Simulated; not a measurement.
Molecular dynamics of AlNH5ClO2 (part 3 of 4)

Continued. System: AlNH5ClO2. Method: RHF/def2-SVP. It belongs to a series of runs on one base structure; here: dynamics from the highest image of the converged band.

Geometry of the input (Å):
```
Al -0.2638  -0.4179  0.2954
Cl 2.3124  0.5156  -0.0708
O  -0.2922  -1.9868  -0.3140
O  -0.5744  -0.0688  1.9068
H  1.1973  0.9626  -0.7630
N  -0.3839  0.8808  -0.9993
H  -0.1925  -2.8023  0.1439
H  -0.3272  0.5774  2.5403
H  -0.6201  0.5916  -1.9340
H  -0.8558  1.7476  -0.8055
```

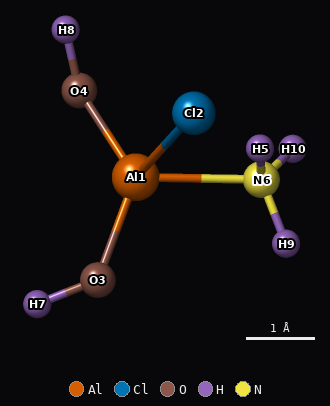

**Figure 1.** The geometry at step 60 of the log (ball-and-stick view, seen on its broad side; atoms are numbered from 1 in the order of the input).

## Trajectory as extended XYZ, continued
```
10
Properties=species:S:1:pos:R:3:forces:R:3 step=5 time_fs=2.5 energy=-24715.51772 temperature=235.4
Al   -0.2568   -0.4140    0.3023   -0.2225  -0.3986  -0.3595
Cl    2.3083    0.5158   -0.0719    0.3731  -0.1895   0.1918
O    -0.2920   -1.9980   -0.3246   -0.1012   2.1637  -0.6180
O    -0.5833   -0.0667    1.9196   -0.2411  -0.7179  -0.7769
H     1.2290    0.9335   -0.7794   -0.2232   0.2769  -0.0772
N    -0.3846    0.8852   -1.0004   -0.3502  -0.1662  -0.8935
H    -0.2193   -2.7948    0.1178    0.1503  -1.5937   0.8787
H    -0.2564    0.5801    2.4930    0.3255   0.7201   0.7031
H    -0.5559    0.5767   -1.9668    0.0509   0.2861   0.9868
H    -0.8885    1.7523   -0.8484    0.2386  -0.3811  -0.0351
10
Properties=species:S:1:pos:R:3:forces:R:3 step=9 time_fs=4.5 energy=-24715.50185 temperature=219.2
Al   -0.2516   -0.4115    0.3073   -0.3448  -0.5709  -0.5676
Cl    2.3054    0.5158   -0.0725    0.5168  -0.2662   0.2636
O    -0.2920   -2.0021   -0.3343    0.1336  -0.2274   0.8770
O    -0.5908   -0.0665    1.9281    0.6310   0.7631   0.4447
H     1.2456    0.9211   -0.7953   -0.3151   0.3902  -0.0742
N    -0.3862    0.8881   -1.0037    0.0036  -0.3474  -0.1635
H    -0.2353   -2.8431    0.1271   -0.0544   1.0851  -0.5238
H    -0.1897    0.6067    2.4798   -0.5009  -0.7458  -0.5251
H    -0.5030    0.5752   -1.9571   -0.1621   0.0125   0.1998
H    -0.9059    1.7423   -0.8838    0.0922  -0.0934   0.0690
10
Properties=species:S:1:pos:R:3:forces:R:3 step=14 time_fs=7.0 energy=-24715.44310 temperature=162.7
Al   -0.2458   -0.4095    0.3124   -0.4525  -0.7499  -0.6862
Cl    2.3026    0.5154   -0.0730    0.3667  -0.2354   0.1565
O    -0.2917   -2.0074   -0.3437    0.1258   0.0520   0.9888
O    -0.5982   -0.0640    1.9399    0.7325   0.6273   0.0739
H     1.2502    0.9261   -0.8181   -0.2333   0.3596   0.1207
N    -0.3879    0.8905   -1.0079    0.4659  -0.4903   0.8787
H    -0.2573   -2.8518    0.1143   -0.0191   1.1034  -0.5050
H    -0.1316    0.6043    2.4399   -0.5153  -0.5977  -0.2826
H    -0.4460    0.5715   -1.9411   -0.3161  -0.3788  -0.9079
H    -0.9243    1.7270   -0.9240   -0.1546   0.3099   0.1631
10
Properties=species:S:1:pos:R:3:forces:R:3 step=19 time_fs=9.5 energy=-24715.37734 temperature=100.1
Al   -0.2410   -0.4091    0.3160   -0.5181  -0.8892  -0.6826
Cl    2.3004    0.5145   -0.0732    0.0608  -0.1292  -0.0317
O    -0.2909   -2.0115   -0.3500    0.0651   3.1920  -0.4434
O    -0.6033   -0.0597    1.9515   -0.2743  -0.9142  -1.3371
H     1.2411    0.9521   -0.8334   -0.1051   0.2114   0.3771
N    -0.3879    0.8908   -1.0093    0.3338  -0.5102  -0.3465
H    -0.2803   -2.8135    0.0810    0.0547  -1.8551   1.0489
H    -0.0970    0.5751    2.3892    0.5992   0.9511   0.9429
H    -0.4071    0.5502   -1.9650   -0.3189   0.0689   0.3563
H    -0.9490    1.7255   -0.9552    0.1029  -0.1255   0.1161
10
Properties=species:S:1:pos:R:3:forces:R:3 step=23 time_fs=11.5 energy=-24715.39563 temperature=116.1
Al   -0.2380   -0.4103    0.3178   -0.5191  -0.8329  -0.5863
Cl    2.2988    0.5137   -0.0734   -0.1134  -0.0389  -0.1152
O    -0.2901   -2.0076   -0.3554    0.0809   1.2122   0.5408
O    -0.6075   -0.0580    1.9578    0.5983   0.0968  -0.7517
H     1.2287    0.9824   -0.8303   -0.0810   0.0689   0.4751
N    -0.3868    0.8894   -1.0110    0.2926  -0.3934  -0.8681
H    -0.2966   -2.8386    0.0870    0.0358   0.0687   0.0450
H    -0.0527    0.5808    2.3804   -0.2282  -0.0671   0.2620
H    -0.3898    0.5339   -1.9754   -0.3320   0.2718   0.8871
H    -0.9655    1.7209   -0.9749    0.2662  -0.3862   0.1113
10
Properties=species:S:1:pos:R:3:forces:R:3 step=28 time_fs=14.0 energy=-24715.36698 temperature=89.7
Al   -0.2352   -0.4133    0.3188   -0.4957  -0.6064  -0.4071
Cl    2.2965    0.5126   -0.0738   -0.2148   0.0434  -0.0950
O    -0.2888   -1.9992   -0.3602    0.0116  -0.6139   1.3062
O    -0.6106   -0.0553    1.9632    1.3869   0.8646  -0.3517
H     1.2085    1.0234   -0.8017   -0.1209  -0.0896   0.4004
N    -0.3841    0.8862   -1.0160    0.6180  -0.2735   0.3190
H    -0.3146   -2.8601    0.0937    0.0892   1.6845  -0.7925
H    -0.0131    0.5811    2.3815   -0.9803  -0.8633  -0.2629
H    -0.3856    0.5247   -1.9496   -0.2691  -0.1721  -0.2955
H    -0.9742    1.6978   -0.9931   -0.0249   0.0264   0.1791
10
Properties=species:S:1:pos:R:3:forces:R:3 step=33 time_fs=16.5 energy=-24715.41015 temperature=130.8
Al   -0.2336   -0.4178    0.3190   -0.4624  -0.3402  -0.2265
Cl    2.2939    0.5116   -0.0743   -0.2447   0.0804   0.0240
O    -0.2875   -1.9915   -0.3609    0.0901   2.0618  -0.1935
O    -0.6092   -0.0502    1.9667    0.0364  -0.6472  -1.5221
H     1.1809    1.0592   -0.7500   -0.1812  -0.1999   0.1453
N    -0.3788    0.8819   -1.0197    0.7405  -0.2324   0.8758
H    -0.3282   -2.8055    0.0655   -0.0176  -1.2647   0.6706
H    -0.0202    0.5423    2.3755    0.4102   0.6080   0.7650
H    -0.3973    0.5065   -1.9379   -0.1604  -0.3405  -0.7498
H    -0.9838    1.6754   -1.0007   -0.2108   0.2747   0.2110
10
Properties=species:S:1:pos:R:3:forces:R:3 step=37 time_fs=18.5 energy=-24715.44074 temperature=160.1
Al   -0.2330   -0.4218    0.3187   -0.3787  -0.0357  -0.0132
Cl    2.2915    0.5109   -0.0747   -0.2499   0.0951   0.1378
O    -0.2862   -1.9809   -0.3614    0.0630   1.6235  -0.2367
O    -0.6074   -0.0473    1.9659    0.0196  -0.6460  -1.5367
H     1.1513    1.0797   -0.7017   -0.2280  -0.2570  -0.1231
N    -0.3724    0.8776   -1.0203    0.3319  -0.2220  -0.1510
H    -0.3391   -2.7972    0.0621   -0.0255  -1.1936   0.5984
H    -0.0171    0.5281    2.3971    0.4054   0.5633   0.7263
H    -0.4138    0.4792   -1.9564   -0.0288   0.1902   0.4259
H    -0.9990    1.6672   -0.9980    0.0910  -0.1177   0.1723
10
Properties=species:S:1:pos:R:3:forces:R:3 step=42 time_fs=21.0 energy=-24715.42332 temperature=144.4
Al   -0.2330   -0.4270    0.3184   -0.1728   0.4238   0.3182
Cl    2.2882    0.5102   -0.0750   -0.2948   0.1075   0.2538
O    -0.2845   -1.9637   -0.3621   -0.2058  -1.7978   0.9490
O    -0.6045   -0.0451    1.9602    1.2992   0.7008  -0.2677
H     1.1018    1.0913   -0.6492   -0.2842  -0.3016  -0.4680
N    -0.3632    0.8716   -1.0216    0.0129  -0.0325  -0.2904
H    -0.3524   -2.8286    0.0789    0.1842   1.6375  -0.8353
H    -0.0023    0.5298    2.4537   -0.9688  -0.8276  -0.5234
H    -0.4352    0.4554   -1.9573    0.1421   0.3934   0.7371
H    -1.0124    1.6503   -0.9855    0.2881  -0.3036   0.1266
10
Properties=species:S:1:pos:R:3:forces:R:3 step=47 time_fs=23.5 energy=-24715.49901 temperature=216.0
Al   -0.2334   -0.4312    0.3189    0.1507   0.7170   0.6173
Cl    2.2843    0.5096   -0.0749   -0.3875   0.0621   0.3433
O    -0.2835   -1.9517   -0.3600   -0.1493  -0.3892  -0.0881
O    -0.5974   -0.0411    1.9529    0.3731  -0.0667  -0.8295
H     1.0348    1.0852   -0.6247   -0.4730  -0.2775  -0.8132
N    -0.3537    0.8654   -1.0235    0.4677   0.2095   1.2050
H    -0.3566   -2.7873    0.0581    0.0473  -0.2302   0.0379
H    -0.0333    0.4940    2.4890   -0.1460  -0.0768   0.0574
H    -0.4489    0.4508   -1.9235    0.1683  -0.1815  -0.6613
H    -1.0116    1.6191   -0.9651   -0.0514   0.2332   0.1314
10
Properties=species:S:1:pos:R:3:forces:R:3 step=51 time_fs=25.5 energy=-24715.53039 temperature=248.8
Al   -0.2335   -0.4334    0.3202    0.5736   0.7716   0.9067
Cl    2.2807    0.5092   -0.0743   -0.3935  -0.0875   0.4313
O    -0.2831   -1.9435   -0.3584   -0.0811   1.1459  -1.0462
O    -0.5905   -0.0379    1.9449   -0.6230  -0.8476  -1.6330
H     0.9604    1.0686   -0.6393   -0.9744  -0.1305  -1.1249
N    -0.3447    0.8610   -1.0218    0.7506   0.2417   1.3450
H    -0.3574   -2.7574    0.0399   -0.1092  -2.0424   0.8692
H    -0.0674    0.4591    2.5182    0.7233   0.7164   0.9149
H    -0.4525    0.4428   -1.9170    0.2202  -0.1888  -0.7582
H    -1.0112    1.6016   -0.9433   -0.0866   0.4211   0.0953
10
Properties=species:S:1:pos:R:3:forces:R:3 step=56 time_fs=28.0 energy=-24715.91301 temperature=617.4
Al   -0.2323   -0.4347    0.3237    1.4949   0.5832   1.3926
Cl    2.2757    0.5085   -0.0730   -0.1978  -0.4914   0.6502
O    -0.2830   -1.9314   -0.3590   -0.5297  -2.2782   0.1488
O    -0.5834   -0.0359    1.9303    0.2496   0.4168   0.1821
H     0.8096    1.0433   -0.7195   -1.8769   0.4225  -1.4277
N    -0.3308    0.8564   -1.0154    0.2769   0.1692  -0.2542
H    -0.3615   -2.7985    0.0491    0.1745   1.1078  -0.5882
H    -0.0831    0.4422    2.5895   -0.4359  -0.4648  -0.6628
H    -0.4441    0.4274   -1.9393    0.3559   0.4644   0.6094
H    -1.0114    1.5992   -0.9117    0.4885   0.0705  -0.0501
10
Properties=species:S:1:pos:R:3:forces:R:3 step=60 time_fs=30.0 energy=-24716.13944 temperature=826.6
Al   -0.2290   -0.4348    0.3287    2.4486   0.2785   1.5818
Cl    2.2714    0.5074   -0.0712   -0.2433  -0.7653   0.7806
O    -0.2843   -1.9266   -0.3596   -0.6885  -2.4840   0.1090
O    -0.5774   -0.0337    1.9186    0.1100   0.6630   0.8331
H     0.6237    1.0417   -0.8405    2.4405   1.7856  -0.3165
N    -0.3195    0.8532   -1.0107   -4.4360  -0.6311  -1.7416
H    -0.3590   -2.8024    0.0399    0.1817   1.3243  -0.6575
H    -0.1073    0.4159    2.6272   -0.5537  -0.6107  -1.0427
H    -0.4235    0.4314   -1.9384    0.0976   0.4133   0.6137
H    -0.9933    1.6024   -0.8882    0.6433   0.0263  -0.1600
10
Properties=species:S:1:pos:R:3:forces:R:3 step=65 time_fs=32.5 energy=-24716.18351 temperature=869.8
Al   -0.2199   -0.4343    0.3379    3.0942   0.2147   0.9061
Cl    2.2656    0.5049   -0.0677   -0.3887  -0.7459   0.7021
O    -0.2882   -1.9275   -0.3605   -0.4668   1.0010  -1.1859
O    -0.5701   -0.0291    1.9059   -1.2113  -0.3551  -0.6407
H     0.5703    1.1467   -1.0046    4.0145   1.7737   0.4197
N    -0.3249    0.8458   -1.0108   -4.2084  -0.5706  -0.5418
H    -0.3481   -2.7600    0.0032   -0.0810  -1.9310   0.7451
H    -0.1587    0.3586    2.6328    0.6064   0.5238   0.9007
H    -0.3980    0.4530   -1.9154   -0.8219  -0.4324  -1.0158
H    -0.9439    1.6111   -0.8679   -0.5370   0.5218  -0.2895
10
Properties=species:S:1:pos:R:3:forces:R:3 step=70 time_fs=35.0 energy=-24715.94909 temperature=651.2
Al   -0.2040   -0.4334    0.3491    3.1678   0.2334  -0.2259
Cl    2.2592    0.5012   -0.0630   -0.2900  -0.5587   0.5613
O    -0.2939   -1.9268   -0.3650   -0.5208  -0.9684  -0.2092
O    -0.5666   -0.0253    1.8920   -0.7679   0.2959   1.0048
H     0.7258    1.3343   -1.1344   -3.3551  -2.3316   1.3376
N    -0.3470    0.8375   -1.0148    3.4097   3.2511  -1.6008
H    -0.3392   -2.7976   -0.0039    0.0523   0.2372  -0.1257
H    -0.1847    0.3222    2.6743    0.0541   0.0213  -0.0434
H    -0.4165    0.4557   -1.9392   -0.9363  -0.1562  -0.3081
H    -0.9208    1.6452   -0.8647   -0.8139  -0.0239  -0.3906
10
Properties=species:S:1:pos:R:3:forces:R:3 step=74 time_fs=37.0 energy=-24715.71193 temperature=426.4
Al   -0.1862   -0.4323    0.3579    3.2760   0.0835  -0.9814
Cl    2.2537    0.4974   -0.0586   -0.3518  -0.5620   0.5684
O    -0.2998   -1.9281   -0.3695   -0.5198  -2.2331   0.4391
O    -0.5662   -0.0216    1.8831   -0.3476   0.8661   2.6506
H     0.7306    1.4001   -1.1856   -3.7528  -2.9778   1.4903
N    -0.3560    0.8399   -1.0226    2.9542   4.0807  -2.9634
H    -0.3309   -2.8310   -0.0094    0.0924   1.7767  -0.6757
H    -0.1998    0.2973    2.7110   -0.4741  -0.4372  -1.2460
H    -0.4709    0.4498   -1.9741   -0.5851   0.3568   1.0927
H    -0.9359    1.6729   -0.8783   -0.2914  -0.9538  -0.3745
10
Properties=species:S:1:pos:R:3:forces:R:3 step=79 time_fs=39.5 energy=-24716.64243 temperature=1309.6
Al   -0.1573   -0.4307    0.3668    3.4181  -0.1965  -1.4732
Cl    2.2463    0.4919   -0.0522   -0.6544  -0.7825   0.7006
O    -0.3089   -1.9358   -0.3741   -0.4017   1.0880  -0.4023
O    -0.5672   -0.0145    1.8800   -1.1432   0.2235   0.8437
H     0.5475    1.3313   -1.1746   -0.1320  -0.9139   0.4675
N    -0.3567    0.8580   -1.0433   -0.9818   1.8784  -1.8793
H    -0.3163   -2.7985   -0.0443    0.0118  -0.9799   0.3950
H    -0.2376    0.2485    2.7048    0.2776   0.2342   0.5867
H    -0.5683    0.4587   -1.9647   -0.0852   0.0886   0.7300
H    -0.9721    1.6605   -0.9132   -0.3091  -0.6398   0.0312
10
Properties=species:S:1:pos:R:3:forces:R:3 step=84 time_fs=42.0 energy=-24716.32624 temperature=1017.2
Al   -0.1209   -0.4296    0.3725    3.1883  -0.2192  -1.6232
Cl    2.2377    0.4850   -0.0445   -0.9424  -0.8668   0.6934
O    -0.3196   -1.9403   -0.3799   -0.3212   1.3656  -0.2071
O    -0.5722   -0.0063    1.8805   -1.0985   0.1513   0.4300
H     0.4344    1.2462   -1.1445    8.4537   3.5843  -1.0537
N    -0.3671    0.8812   -1.0708   -9.4020  -3.3008   1.0848
H    -0.3002   -2.8094   -0.0616    0.0350  -0.8401   0.3604
H    -0.2629    0.2097    2.7249    0.3085   0.2346   0.7043
H    -0.6715    0.4699   -1.9185    0.2515  -0.7344  -0.9441
H    -1.0276    1.6147   -0.9455   -0.4730   0.6255   0.5551
10
Properties=species:S:1:pos:R:3:forces:R:3 step=88 time_fs=44.0 energy=-24716.79611 temperature=1466.4
Al   -0.0866   -0.4290    0.3744    2.5402   0.0107  -1.6560
Cl    2.2297    0.4785   -0.0376   -0.8258  -0.8180   0.6556
O    -0.3290   -1.9404   -0.3851   -0.0690  -1.0488   0.7443
O    -0.5791    0.0006    1.8823   -0.2755   0.4783   1.9711
H     0.6225    1.2948   -1.1569   -2.8381  -1.0455  -0.2337
N    -0.3986    0.8924   -1.0907    1.2690   0.7634   0.5618
H    -0.2862   -2.8538   -0.0599   -0.0545   1.7214  -0.5062
H    -0.2704    0.1888    2.7687   -0.3291  -0.2096  -1.1960
H    -0.7441    0.4520   -1.9129    0.5712  -0.6180  -0.9010
H    -1.0903    1.5987   -0.9501    0.0116   0.7661   0.5600
10
Properties=species:S:1:pos:R:3:forces:R:3 step=93 time_fs=46.5 energy=-24716.35076 temperature=1042.0
Al   -0.0388   -0.4282    0.3736    1.5978   0.3137  -1.3607
Cl    2.2185    0.4691   -0.0280   -0.8247  -0.7361   0.5213
O    -0.3409   -1.9430   -0.3894    0.1016   0.6286   0.4082
O    -0.5889    0.0107    1.8903   -0.2681   0.0198   0.1645
H     0.7352    1.3130   -1.1857   -4.9041  -1.5417   0.0218
N    -0.4357    0.9082   -1.1137    2.0726   0.6616  -0.3217
H    -0.2714   -2.8319   -0.0797   -0.0019   0.2786  -0.0055
H    -0.2936    0.1541    2.7704    0.0423   0.0065  -0.1668
H    -0.8009    0.4042   -1.9429    1.0839   0.5422   0.6858
H    -1.1620    1.6124   -0.9291    1.1005  -0.1732   0.0530
10
Properties=species:S:1:pos:R:3:forces:R:3 step=98 time_fs=49.0 energy=-24717.09847 temperature=1757.1
Al    0.0127   -0.4268    0.3698    1.0414   0.3478  -0.5694
Cl    2.2058    0.4584   -0.0174   -0.9236  -0.9042   0.5901
O    -0.3526   -1.9427   -0.3923    0.0415   2.9475  -0.1977
O    -0.5998    0.0209    1.8986   -0.4006  -0.3520  -2.0484
H     0.5664    1.2458   -1.2161   -2.8227  -0.1549  -0.3000
N    -0.4640    0.9265   -1.1375    0.8330  -0.8057   0.4147
H    -0.2552   -2.8010   -0.0975    0.2117  -1.7787   0.6762
H    -0.3129    0.1195    2.7661    0.5216   0.1652   1.1867
H    -0.7982    0.3829   -1.9418    0.5867   0.6062   0.4621
H    -1.1745    1.6218   -0.9035    0.9110  -0.0712  -0.2142
10
Properties=species:S:1:pos:R:3:forces:R:3 step=102 time_fs=51.0 energy=-24716.67433 temperature=1359.3
Al    0.0556   -0.4251    0.3658    0.6269   0.3612   0.0234
Cl    2.1946    0.4488   -0.0082   -1.0221  -0.9064   0.5257
O    -0.3617   -1.9357   -0.3948    0.4716   0.2293   0.7006
O    -0.6094    0.0282    1.9007    0.4543  -0.2415  -0.5109
H     0.3399    1.1911   -1.2549    9.7183   3.9860  -1.5103
N    -0.4860    0.9384   -1.1551   -9.1472  -4.7488   2.8872
H    -0.2354   -2.8348   -0.0885   -0.1202   1.0385  -0.2588
H    -0.3098    0.0978    2.8018   -0.1006  -0.0476  -0.8561
H    -0.7710    0.3896   -1.9226   -0.6037  -0.3690  -0.9280
H    -1.1468    1.6271   -0.8907   -0.2771   0.6983  -0.0727
10
Properties=species:S:1:pos:R:3:forces:R:3 step=107 time_fs=53.5 energy=-24717.29466 temperature=1941.8
Al    0.1102   -0.4222    0.3608   -0.4856   0.5097   0.3148
Cl    2.1790    0.4353    0.0040   -0.5946  -0.7870   0.4615
O    -0.3715   -1.9259   -0.3957    0.7659  -0.0184   0.8249
O    -0.6198    0.0365    1.9012    0.8666  -0.3788  -0.7913
H     0.4271    1.2886   -1.3683   -1.6779  -0.0626   0.3517
N    -0.5377    0.9381   -1.1671    3.6639  -0.9771   1.2898
H    -0.2170   -2.8269   -0.0894   -0.2057   1.3079  -0.3654
H    -0.3103    0.0691    2.8044   -0.1446  -0.0281  -0.9866
H    -0.7710    0.3799   -1.9468   -1.2048  -0.1878  -0.8330
H    -1.1305    1.6710   -0.8793   -0.9833   0.6222  -0.2664
10
Properties=species:S:1:pos:R:3:forces:R:3 step=112 time_fs=56.0 energy=-24716.52559 temperature=1213.5
Al    0.1638   -0.4182    0.3564   -1.7699   0.4920   0.4512
Cl    2.1625    0.4206    0.0170    0.0047  -0.5775   0.3758
O    -0.3786   -1.9147   -0.3939    0.4136   3.2071  -0.1558
O    -0.6273    0.0433    1.8978    0.4558  -0.5017  -3.2632
H     0.5054    1.4095   -1.4734   -5.0106  -2.0522   1.3587
N    -0.5815    0.9320   -1.1732    5.2708   1.4383  -1.0417
H    -0.2068   -2.7620   -0.1052    0.3592  -1.9315   0.6669
H    -0.3144    0.0387    2.7627    0.6034   0.0126   1.2583
H    -0.8365    0.3661   -2.0097   -0.4954   1.2523   1.2302
H    -1.1620    1.7404   -0.8868    0.1686  -1.3394  -0.8804
10
Properties=species:S:1:pos:R:3:forces:R:3 step=116 time_fs=58.0 energy=-24717.04302 temperature=1706.0
Al    0.2040   -0.4142    0.3537   -2.6829   0.2700   0.6499
Cl    2.1492    0.4081    0.0279    0.5103  -0.3281   0.2454
O    -0.3829   -1.8987   -0.3923    0.8597   1.3832   0.3920
O    -0.6318    0.0474    1.8874    1.0992  -0.5107  -1.9918
H     0.3646    1.4250   -1.5028   -3.4366  -1.8834   1.0945
N    -0.6004    0.9309   -1.1806    3.5487   1.8023  -1.1794
H    -0.1880   -2.7679   -0.0975    0.0065  -0.1911   0.0724
H    -0.2977    0.0149    2.7662    0.1173   0.0284  -0.0373
H    -0.9131    0.4009   -2.0175   -0.1757   0.9102   1.2297
H    -1.1864    1.7484   -0.9266    0.1535  -1.4809  -0.4753
```

Time and hardware: the run behind this (10 atoms in its input) took 3.9 min of wall time on 2 threads of Arm Neoverse V1, with a peak memory of 0.2 GiB. Launch command: `dft run input.yaml --threads 2 --pin off --max-ram 3072MiB --backend cpu --events-out ev --progress --plain --runs-dir out`. The host was shared, so the time is rough. The program was a development build.
